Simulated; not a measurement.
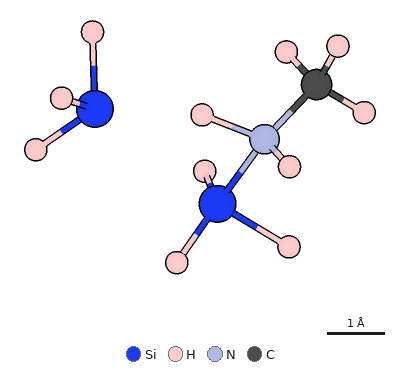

Starting structure of CH$_{11}$NSi$_{2}$. The picture is a ball-and-stick view, seen at a tilt.

The reaction that was planned forms Si1–N7, Si2–H6 and breaks Si1–Si2, H6–N7 (atoms numbered from 1 in input order).

All numbers below come from RKS PBE0-D4/def2-SVP.

The input:
```yaml
crystal:
  periodic: [false, false, false]
  atoms:
    - {symbol: Si, position_ang: [-1.167500, 0.375900, -0.673700]}
    - {symbol: Si, position_ang: [0.407600, -2.000400, -0.780900]}
    - {symbol: H, position_ang: [-1.073600, 0.351300, -2.124800]}
    - {symbol: H, position_ang: [-1.992400, -0.406800, 0.233700]}
    - {symbol: H, position_ang: [-1.858500, 1.707600, -0.505400]}
    - {symbol: H, position_ang: [0.868800, -0.117900, -0.237000]}
    - {symbol: N, position_ang: [0.457800, 0.974900, 0.051100]}
    - {symbol: C, position_ang: [0.450900, 1.243500, 1.477200]}
    - {symbol: H, position_ang: [0.616300, -2.737000, 0.483100]}
    - {symbol: H, position_ang: [-0.565800, -2.821600, -1.512000]}
    - {symbol: H, position_ang: [1.670900, -2.236100, -1.511000]}
    - {symbol: H, position_ang: [0.860800, 1.764900, -0.446100]}
    - {symbol: H, position_ang: [1.445500, 1.505400, 1.840700]}
    - {symbol: H, position_ang: [-0.238000, 2.053700, 1.717200]}
    - {symbol: H, position_ang: [0.117200, 0.342600, 1.987900]}
basis:
  gaussian: {orbitals: def2-SVP}
hamiltonian: {xc: pbe0, dispersion: d4}
relax: {f_tol: 0.04, max_steps: 150, escape_saddle: false, constraints: [{distance: [0, 6]}, {distance: [1, 5]}, {distance: [0, 1]}, {distance: [5, 6]}]}
```

Launched with:
```bash
dft run in.yaml --threads 8 --pin off --events-out ev --progress --plain --max-ram 19148MiB
```

Q: What does the optimiser find from here?

A: H10 moves most after the best rigid fit: 0.36 Å. Largest moves by element: H 0.36 Å, Si 0.11 Å, N 0.09 Å, C 0.04 Å. Some distances before and after: Si2–H10 1.468 → 1.514 Å, Si2–H11 1.478 → 1.516 Å, Si1–H4 1.455 → 1.486 Å, Si1–H3 1.454 → 1.482 Å. Bond angles that change, for instance: H3–Si1–H4 130.5° → 119.9°, H3–Si1–H5 99.0° → 105.7°, H4–Si1–H5 98.4° → 104.8°. After 10 geometry steps the energy has fallen by 0.205 eV. The largest force component left free by the constraints goes from 0.67 to 0.038 eV/Å. The forces were under the threshold at step 7 (counted from 0), but the run went on from there.

History of the run:

```json
{"step": "0", "E − E(0), eV": "0.0000", "largest force component, eV/Å": "0.6688"}
{"step": "1", "E − E(0), eV": "-0.1547", "largest force component, eV/Å": "0.2437"}
{"step": "2", "E − E(0), eV": "-0.1776", "largest force component, eV/Å": "0.2070"}
{"step": "3", "E − E(0), eV": "-0.1848", "largest force component, eV/Å": "0.1862"}
{"step": "4", "E − E(0), eV": "-0.1983", "largest force component, eV/Å": "0.0839"}
{"step": "5", "E − E(0), eV": "-0.2020", "largest force component, eV/Å": "0.0685"}
{"step": "6", "E − E(0), eV": "-0.2027", "largest force component, eV/Å": "0.0722"}
{"step": "7", "E − E(0), eV": "-0.2036", "largest force component, eV/Å": "0.0346"}
{"step": "8", "E − E(0), eV": "-0.2042", "largest force component, eV/Å": "0.0337"}
{"step": "9", "E − E(0), eV": "-0.2043", "largest force component, eV/Å": "0.0620"}
{"step": "10", "E − E(0), eV": "-0.2049", "largest force component, eV/Å": "0.0381"}
```

The structure at the end:

```xyz
15

Si   -1.1589    0.4031   -0.6844
Si    0.4783   -1.9328   -0.7345
H    -1.0704    0.2337   -2.1544
H    -1.8314   -0.6336    0.1413
H    -1.9740    1.6602   -0.4643
H     0.8776   -0.0074   -0.3033
N     0.4463    1.0641    0.0313
C     0.4911    1.2427    1.4816
H     0.3056   -2.7201    0.5514
H    -0.6265   -2.4789   -1.6145
H     1.7357   -2.5149   -1.3488
H     0.8084    1.8720   -0.4830
H     1.4736    1.6223    1.7948
H    -0.2916    1.9315    1.8342
H     0.3362    0.2583    1.9525
```

The end point in the same view:

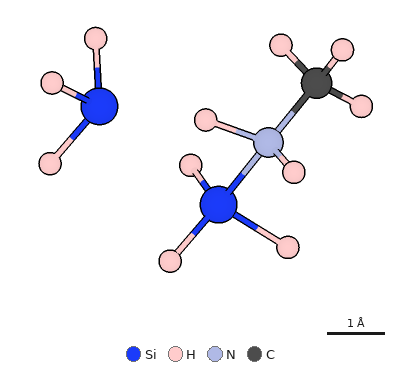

A run of the PBE0-D4/def2-SVP calculation behind this (15 atoms in its input) took 14 s on 8 threads of Arm Neoverse V1. The host was shared with other jobs. The program was a development build.
